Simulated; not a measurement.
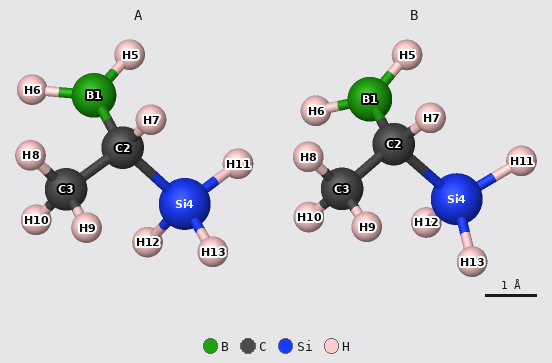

Two geometries of C₂H₉BSi (coarse preliminary run), drawn at one scale. One is the start of a relaxation, the other its converged end. Style: ball-and-stick. Shown at a tilt.

All numbers below come from an electronic-structure code, RKS PBE-D4/def2-SVP. (force threshold 0.03 eV/Å; at most 200 steps)

> Which one is relaxed?

Structure B is the relaxed one. The start comes from a force field. The atom that moves furthest after the best rigid fit is H6 (0.62 Å). By element the largest moves are H 0.62 Å, C 0.22 Å, Si 0.18 Å, B 0.13 Å. Near-neighbour distances that change, for instance: Si4–H13 1.369 → 1.506 Å, C2–Si4 1.840 → 1.943 Å, C3–H8 1.151 → 1.110 Å, Si4–H11 1.471 → 1.501 Å. Bond angles that change, for instance: B1–C2–Si4 110.9° → 96.0°, B1–C2–C3 110.9° → 119.9°, C2–Si4–H13 113.9° → 106.7°. Among other motions, groups turn about B1–C2 by about 20°, C2–Si4 by about 20°. The energy falls by 0.522 eV in 16 geometry steps. Largest force component: 3 eV/Å at the start, 0.018 eV/Å at the end. The forces were under the threshold at step 11 (counted from 0), but the run went on from there.

Cost: the run behind this (13 atoms in its input) took 13 s (wall time) on 4 threads of Intel Xeon Platinum 8581C. Launch command: `dft run in.yaml --threads 4 --pin off --events-out ev --progress --plain --max-ram 10444MiB`. The host was shared with other jobs. The program was a development build.
